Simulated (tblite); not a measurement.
**Geometry relaxation of C$_{5}$H$_{8}$N$_{2}$**

System: C$_{5}$H$_{8}$N$_{2}$ (1,4-dimethylimidazole), SMILES Cc1cn(C)cn1.
Method: GFN2-xTB geometry optimisation, gas phase (tblite 0.8.0).

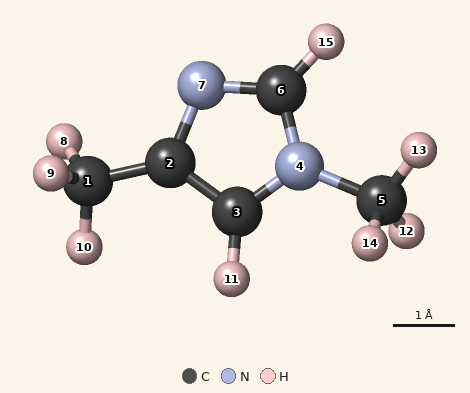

Figure 1. The input geometry (ball-and-stick view, seen at a tilt; atoms are numbered from 1 in the order of the input). Bond lengths as drawn: C–C 1.42 Å, C–H 1.07 to 1.16 Å and C–N 1.29 to 1.51 Å.

The input
```
{"job": {"xc": "GFN2-xTB", "basis": "xTB", "kind": "relax"}, "charge": 0, "multiplicity": 1}
C     -0.930400    -0.872900    -2.378800
C     -0.143200    -0.838100    -1.191800
C     -0.406300    -0.372600     0.120500
N      0.643100    -0.557300     0.842300
C      0.672500    -0.199200     2.312300
C      1.573400    -1.195100     0.135700
N      1.139700    -1.355800    -1.128500
H     -0.697000    -1.726100    -2.972400
H     -0.720000     0.026100    -2.984100
H     -2.047800    -0.932200    -2.075800
H     -1.378400     0.106400     0.404800
H      0.071700    -0.940800     2.858800
H      1.724900    -0.163500     2.620200
H      0.236500     0.816200     2.373800
H      2.546400    -1.437600     0.572000
```

The first line tells a small driver script what to run in tblite; the rest is the geometry in Å.

Machine: 1 CPU thread, shared host.

Command:
```bash
OMP_NUM_THREADS=1 python <driver script> task.json out
```

What the program printed
```
step      E/eV     max force
  0    -561.00607    5.918
  1    -561.44341    2.723
  2    -561.57902    0.784
  3    -561.61503    0.548
  4    -561.63358    0.520
  5    -561.64116    0.180
  6    -561.64357    0.135
  7    -561.64674    0.177
  8    -561.64820    0.119
  9    -561.64898    0.082
 10    -561.64974    0.078
 11    -561.65066    0.139
 12    -561.65156    0.136
 13    -561.65229    0.069
 14    -561.65290    0.065
 15    -561.65351    0.071
 16    -561.65417    0.082
 17    -561.65492    0.069
 18    -561.65571    0.080
 19    -561.65633    0.073
 20    -561.65662    0.049
 21    -561.65675    0.033
 22    -561.65683    0.026
 23    -561.65692    0.033
 24    -561.65698    0.021
 25    -561.65701    0.012
 26    -561.65702    0.011
 27    -561.65704    0.012
 28    -561.65705    0.011
 29    -561.65706    0.007
 30    -561.65707    0.008
 31    -561.65707    0.011
 32    -561.65709    0.014
 33    -561.65710    0.011
 34    -561.65712    0.015
 35    -561.65715    0.016
 36    -561.65718    0.020
 37    -561.65722    0.018
 38    -561.65725    0.016
 39    -561.65728    0.017
 40    -561.65732    0.026
 41    -561.65739    0.037
 42    -561.65748    0.033
 43    -561.65757    0.025
 44    -561.65768    0.027
 45    -561.65783    0.055
 46    -561.65804    0.079
 47    -561.65829    0.071
 48    -561.65852    0.044
 49    -561.65873    0.034
 50    -561.65893    0.053
 51    -561.65899    0.071
 52    -561.65929    0.058
 53    -561.65946    0.037
 54    -561.65966    0.037
 55    -561.65975    0.046
 56    -561.65987    0.034
 57    -561.65999    0.021
 58    -561.66003    0.020
 59    -561.66008    0.020
 60    -561.66011    0.010
 61    -561.66012    0.008
 62    -561.66012    0.007
 63    -561.66013    0.011
 64    -561.66015    0.012
 65    -561.66017    0.012
 66    -561.66019    0.012
 67    -561.66022    0.013
 68    -561.66025    0.015
 69    -561.66027    0.014
 70    -561.66029    0.010
 71    -561.66031    0.010
 72    -561.66032    0.008
 73    -561.66033    0.011
 74    -561.66034    0.009
 75    -561.66034    0.007
 76    -561.66035    0.006
 77    -561.66035    0.004
 78    -561.66036    0.004
 79    -561.66036    0.004
 80    -561.66036    0.005
 81    -561.66037    0.006
 82    -561.66037    0.006
 83    -561.66037    0.005
 84    -561.66038    0.004
```

Trajectory as extended XYZ (Å, eV, eV/Å), 12 frames, from step=0 to step=84
```
15
Properties=species:S:1:pos:R:3:forces:R:3 step=0 energy=-561.00607
C    -0.9304   -0.8729   -2.3788   -2.5810   0.6930  -0.7250
C    -0.1432   -0.8381   -1.1918    2.6840  -0.2980   3.8900
C    -0.4063   -0.3726    0.1205   -4.3630   0.8420  -3.9080
N     0.6431   -0.5573    0.8423    1.7840   0.1810   4.6260
C     0.6725   -0.1992    2.3123    0.1000   0.0180  -1.9320
C     1.5734   -1.1951    0.1357    0.1900  -0.1520  -1.7260
N     1.1397   -1.3558   -1.1285    0.0690   0.1470   1.0230
H    -0.6970   -1.7261   -2.9724    0.1670  -0.6070  -0.4000
H    -0.7200    0.0261   -2.9841   -0.4430  -0.2690   0.1260
H    -2.0478   -0.9322   -2.0758    1.5930   0.3210  -0.7170
H    -1.3784    0.1064    0.4048    1.3460  -0.5050   0.0760
H     0.0717   -0.9408    2.8588    0.3650   0.3870  -0.0520
H     1.7249   -0.1635    2.6202   -0.4420  -0.1730   0.1050
H     0.2365    0.8162    2.3738    0.1520  -0.6030   0.2280
H     2.5464   -1.4376    0.5720   -0.6210   0.0170  -0.6150
15
Properties=species:S:1:pos:R:3:forces:R:3 step=7 energy=-561.64674
C    -0.9399   -0.8777   -2.3812   -0.0370  -0.0200  -0.0460
C    -0.1076   -0.8628   -1.1504   -0.1180   0.0440  -0.0380
C    -0.4551   -0.3582    0.0708    0.1320  -0.0500   0.1060
N     0.6251   -0.5543    0.8898   -0.0760   0.0420  -0.0870
C     0.6753   -0.1953    2.2741    0.0010   0.0010   0.0350
C     1.5632   -1.1628    0.1323    0.0100  -0.0110   0.0310
N     1.1586   -1.3602   -1.0923    0.0120  -0.0080  -0.0100
H    -0.6967   -1.7461   -2.9838    0.0270  -0.0330  -0.0480
H    -0.7605    0.0175   -2.9749    0.0390   0.0040  -0.0410
H    -1.9944   -0.9026   -2.1132    0.0060  -0.0130  -0.0220
H    -1.3524    0.1044    0.4226   -0.0520   0.0300   0.0060
H     0.1030   -0.9104    2.8694   -0.0040  -0.0090   0.0840
H     1.7049   -0.1828    2.6264    0.0280  -0.0220  -0.0290
H     0.2399    0.7956    2.4008    0.0070   0.0470   0.0860
H     2.5219   -1.4467    0.5186    0.0250  -0.0020  -0.0270
15
Properties=species:S:1:pos:R:3:forces:R:3 step=15 energy=-561.65351
C    -0.9389   -0.8824   -2.3928   -0.0060  -0.0170  -0.0250
C    -0.1227   -0.8599   -1.1485   -0.0520   0.0230  -0.0100
C    -0.4658   -0.3564    0.0762    0.0450  -0.0170   0.0440
N     0.6148   -0.5486    0.8963   -0.0390   0.0130  -0.0560
C     0.6799   -0.1955    2.2855    0.0180  -0.0060  -0.0020
C     1.5529   -1.1576    0.1339   -0.0130   0.0080   0.0230
N     1.1451   -1.3554   -1.0889    0.0060   0.0020  -0.0020
H    -0.6850   -1.7498   -2.9944    0.0380  -0.0540   0.0270
H    -0.7443    0.0050   -2.9948   -0.0080   0.0280   0.0220
H    -1.9978   -0.9122   -2.1437    0.0140   0.0260  -0.0240
H    -1.3618    0.1118    0.4257   -0.0460   0.0150   0.0130
H     0.1140   -0.9046    2.8960    0.0160  -0.0390  -0.0090
H     1.7174   -0.1944    2.6143    0.0280  -0.0240   0.0030
H     0.2578    0.7983    2.4423    0.0130   0.0230  -0.0370
H     2.5195   -1.4406    0.5018   -0.0150   0.0170   0.0350
15
Properties=species:S:1:pos:R:3:forces:R:3 step=22 energy=-561.65683
C    -0.9361   -0.8868   -2.4006   -0.0020   0.0030   0.0100
C    -0.1394   -0.8538   -1.1435    0.0010  -0.0040  -0.0080
C    -0.4813   -0.3517    0.0829    0.0080   0.0000  -0.0010
N     0.6027   -0.5429    0.8986   -0.0150   0.0030  -0.0180
C     0.6904   -0.1991    2.2883   -0.0020   0.0030   0.0010
C     1.5391   -1.1504    0.1356    0.0080   0.0080   0.0010
N     1.1298   -1.3478   -1.0861    0.0170  -0.0090  -0.0110
H    -0.6622   -1.7625   -2.9833    0.0050   0.0110   0.0130
H    -0.7312   -0.0009   -3.0022    0.0060  -0.0090  -0.0020
H    -2.0003   -0.9141   -2.1779    0.0030   0.0010   0.0060
H    -1.3783    0.1169    0.4313   -0.0140   0.0010   0.0200
H     0.1311   -0.9113    2.9012   -0.0130  -0.0040   0.0030
H     1.7330   -0.2108    2.6030    0.0120  -0.0120  -0.0200
H     0.2821    0.7987    2.4531   -0.0080   0.0140   0.0050
H     2.5058   -1.4260    0.5088   -0.0030  -0.0040   0.0030
15
Properties=species:S:1:pos:R:3:forces:R:3 step=30 energy=-561.65707
C    -0.9355   -0.8867   -2.4004    0.0000   0.0000   0.0020
C    -0.1397   -0.8527   -1.1435   -0.0010   0.0010  -0.0010
C    -0.4830   -0.3510    0.0827    0.0030  -0.0030   0.0030
N     0.6008   -0.5417    0.8979    0.0000   0.0010  -0.0050
C     0.6905   -0.1990    2.2875   -0.0010   0.0000   0.0000
C     1.5384   -1.1481    0.1357    0.0020   0.0010  -0.0020
N     1.1298   -1.3461   -1.0862    0.0030   0.0000  -0.0040
H    -0.6599   -1.7634   -2.9802   -0.0040   0.0010   0.0010
H    -0.7285   -0.0027   -3.0036   -0.0010  -0.0040  -0.0030
H    -1.9998   -0.9135   -2.1780    0.0030   0.0030  -0.0010
H    -1.3807    0.1143    0.4353   -0.0050  -0.0020  -0.0010
H     0.1294   -0.9104    2.9000   -0.0010  -0.0010   0.0050
H     1.7349   -0.2155    2.5961   -0.0030  -0.0040   0.0060
H     0.2845    0.7998    2.4551    0.0050   0.0060  -0.0010
H     2.5039   -1.4257    0.5105    0.0000   0.0010   0.0010
15
Properties=species:S:1:pos:R:3:forces:R:3 step=38 energy=-561.65725
C    -0.9355   -0.8864   -2.4011    0.0040  -0.0020   0.0060
C    -0.1377   -0.8497   -1.1453    0.0020  -0.0010   0.0060
C    -0.4848   -0.3547    0.0828   -0.0060  -0.0010   0.0010
N     0.5993   -0.5425    0.8983    0.0070  -0.0020   0.0050
C     0.6903   -0.1994    2.2880    0.0000  -0.0020   0.0000
C     1.5405   -1.1416    0.1347   -0.0020  -0.0080  -0.0050
N     1.1343   -1.3372   -1.0885   -0.0050   0.0020  -0.0020
H    -0.6662   -1.7683   -2.9761   -0.0050   0.0000   0.0030
H    -0.7255   -0.0079   -3.0118    0.0000  -0.0050   0.0090
H    -1.9991   -0.9063   -2.1747    0.0040   0.0040  -0.0090
H    -1.3873    0.1009    0.4364    0.0060   0.0040  -0.0020
H     0.1205   -0.9040    2.9006   -0.0110   0.0080  -0.0020
H     1.7336   -0.2292    2.5998    0.0010  -0.0050  -0.0060
H     0.2985    0.8055    2.4544   -0.0030  -0.0060  -0.0010
H     2.5043   -1.4217    0.5116    0.0070   0.0140  -0.0040
15
Properties=species:S:1:pos:R:3:forces:R:3 step=45 energy=-561.65783
C    -0.9359   -0.8875   -2.3995   -0.0020   0.0040  -0.0080
C    -0.1348   -0.8456   -1.1462    0.0090  -0.0200   0.0020
C    -0.4893   -0.3703    0.0874   -0.0430   0.0070  -0.0330
N     0.5974   -0.5496    0.9002    0.0090   0.0040   0.0310
C     0.6889   -0.2044    2.2896   -0.0100   0.0060  -0.0010
C     1.5484   -1.1243    0.1298   -0.0050   0.0160  -0.0090
N     1.1459   -1.3123   -1.0958   -0.0240   0.0010   0.0180
H    -0.6900   -1.7866   -2.9583    0.0020   0.0020  -0.0050
H    -0.7095   -0.0262   -3.0278    0.0280   0.0010   0.0000
H    -1.9992   -0.8769   -2.1737   -0.0100  -0.0080   0.0190
H    -1.4016    0.0670    0.4406    0.0320  -0.0050   0.0150
H     0.0783   -0.8750    2.9014    0.0110  -0.0070  -0.0240
H     1.7277   -0.2821    2.6088   -0.0220   0.0030   0.0100
H     0.3409    0.8185    2.4476    0.0200  -0.0050  -0.0030
H     2.5180   -1.3871    0.5048    0.0060   0.0020  -0.0130
15
Properties=species:S:1:pos:R:3:forces:R:3 step=53 energy=-561.65946
C    -0.9376   -0.8928   -2.3971   -0.0090  -0.0050  -0.0050
C    -0.1344   -0.8456   -1.1465   -0.0090   0.0040  -0.0060
C    -0.5042   -0.4104    0.0967    0.0240   0.0100   0.0170
N     0.5935   -0.5586    0.9031    0.0010   0.0040  -0.0260
C     0.6835   -0.2140    2.2920    0.0010  -0.0020  -0.0140
C     1.5650   -1.0721    0.1163    0.0250   0.0050  -0.0020
N     1.1651   -1.2548   -1.1103    0.0140  -0.0210  -0.0100
H    -0.7515   -1.8272   -2.9202   -0.0050  -0.0180   0.0030
H    -0.6527   -0.0780   -3.0617    0.0000   0.0150   0.0040
H    -1.9962   -0.8064   -2.1661   -0.0120   0.0040  -0.0180
H    -1.4275   -0.0151    0.4653   -0.0330   0.0040   0.0160
H    -0.0202   -0.8045    2.8838   -0.0040   0.0030  -0.0060
H     1.6952   -0.4127    2.6429   -0.0090   0.0070   0.0100
H     0.4580    0.8456    2.4338    0.0010  -0.0020   0.0260
H     2.5493   -1.2957    0.4769    0.0140  -0.0070   0.0110
15
Properties=species:S:1:pos:R:3:forces:R:3 step=61 energy=-561.66012
C    -0.9400   -0.8967   -2.3963   -0.0010  -0.0010   0.0000
C    -0.1353   -0.8466   -1.1461    0.0040   0.0050   0.0000
C    -0.5068   -0.4242    0.1012   -0.0020   0.0010   0.0000
N     0.5972   -0.5557    0.9014    0.0020   0.0020   0.0010
C     0.6820   -0.2171    2.2923    0.0010   0.0000   0.0010
C     1.5754   -1.0468    0.1080    0.0000  -0.0010   0.0010
N     1.1725   -1.2322   -1.1176    0.0010   0.0010   0.0010
H    -0.7827   -1.8469   -2.9010    0.0020  -0.0020   0.0030
H    -0.6282   -0.1026   -3.0741   -0.0020  -0.0050  -0.0040
H    -1.9966   -0.7738   -2.1721    0.0000   0.0010   0.0040
H    -1.4385   -0.0560    0.4795   -0.0020   0.0070  -0.0020
H    -0.0643   -0.7700    2.8675    0.0030   0.0000  -0.0030
H     1.6744   -0.4699    2.6628   -0.0050  -0.0020   0.0000
H     0.5117    0.8528    2.4379   -0.0020  -0.0060   0.0010
H     2.5644   -1.2565    0.4656    0.0010   0.0010  -0.0030
15
Properties=species:S:1:pos:R:3:forces:R:3 step=68 energy=-561.66025
C    -0.9409   -0.8986   -2.3949   -0.0010  -0.0040  -0.0020
C    -0.1332   -0.8411   -1.1471   -0.0020  -0.0040  -0.0020
C    -0.5076   -0.4274    0.1020    0.0120   0.0010   0.0040
N     0.5983   -0.5539    0.9009    0.0020   0.0000  -0.0030
C     0.6805   -0.2210    2.2931    0.0010  -0.0020   0.0020
C     1.5800   -1.0342    0.1050    0.0000   0.0060  -0.0060
N     1.1773   -1.2173   -1.1210    0.0060   0.0030  -0.0080
H    -0.7969   -1.8589   -2.8844   -0.0040  -0.0060  -0.0020
H    -0.6204   -0.1207   -3.0869    0.0020   0.0020  -0.0010
H    -1.9951   -0.7587   -2.1697    0.0000   0.0000   0.0010
H    -1.4424   -0.0685    0.4815    0.0030   0.0070   0.0020
H    -0.0846   -0.7570    2.8585   -0.0060  -0.0050   0.0090
H     1.6624   -0.5005    2.6719    0.0030  -0.0010   0.0000
H     0.5357    0.8522    2.4418   -0.0010  -0.0010   0.0000
H     2.5721   -1.2370    0.4583   -0.0140   0.0030   0.0050
15
Properties=species:S:1:pos:R:3:forces:R:3 step=76 energy=-561.66035
C    -0.9415   -0.9010   -2.3950    0.0010   0.0000   0.0000
C    -0.1324   -0.8373   -1.1484   -0.0020  -0.0040   0.0020
C    -0.5069   -0.4246    0.1012    0.0030   0.0030   0.0040
N     0.5989   -0.5507    0.9000    0.0010  -0.0020   0.0020
C     0.6798   -0.2243    2.2940    0.0010   0.0020   0.0010
C     1.5811   -1.0283    0.1033    0.0010   0.0010   0.0000
N     1.1790   -1.2107   -1.1230    0.0000  -0.0010   0.0000
H    -0.8019   -1.8658   -2.8772   -0.0020  -0.0010  -0.0010
H    -0.6186   -0.1294   -3.0929    0.0000   0.0000  -0.0030
H    -1.9951   -0.7560   -2.1699    0.0010   0.0020   0.0010
H    -1.4407   -0.0640    0.4817   -0.0030   0.0000  -0.0030
H    -0.0892   -0.7582    2.8565    0.0000  -0.0040  -0.0020
H     1.6596   -0.5104    2.6735    0.0010  -0.0010  -0.0020
H     0.5407    0.8490    2.4469   -0.0020   0.0030   0.0010
H     2.5724   -1.2308    0.4583   -0.0010   0.0010   0.0000
15
Properties=species:S:1:pos:R:3:forces:R:3 step=84 energy=-561.66038
C    -0.9414   -0.9011   -2.3949   -0.0010   0.0000  -0.0010
C    -0.1322   -0.8383   -1.1482   -0.0020   0.0000  -0.0010
C    -0.5054   -0.4201    0.1000    0.0010   0.0010   0.0000
N     0.5996   -0.5483    0.8995    0.0000  -0.0010  -0.0010
C     0.6800   -0.2238    2.2939    0.0000   0.0010   0.0010
C     1.5801   -1.0321    0.1045    0.0000  -0.0020   0.0000
N     1.1777   -1.2170   -1.1212    0.0000   0.0030  -0.0010
H    -0.7990   -1.8639   -2.8803   -0.0010   0.0010   0.0010
H    -0.6223   -0.1262   -3.0911    0.0030  -0.0020   0.0010
H    -1.9953   -0.7600   -2.1686    0.0010   0.0010   0.0000
H    -1.4380   -0.0542    0.4783    0.0000  -0.0010   0.0000
H    -0.0813   -0.7686    2.8567    0.0020   0.0000   0.0020
H     1.6641   -0.4992    2.6702   -0.0010   0.0010   0.0000
H     0.5281    0.8474    2.4495   -0.0010   0.0000   0.0000
H     2.5705   -1.2371    0.4606    0.0020  -0.0010   0.0000
```

Summary

```csv
quantity,value
outcome,converged
total energy,−561.6604 eV
peak memory,0.18 GiB
```

The GFN2-xTB geometry optimisation behind this (15 atoms in its input) took 0.44 s on one thread of AMD EPYC 7R43. The machine was shared, so the time is rough.
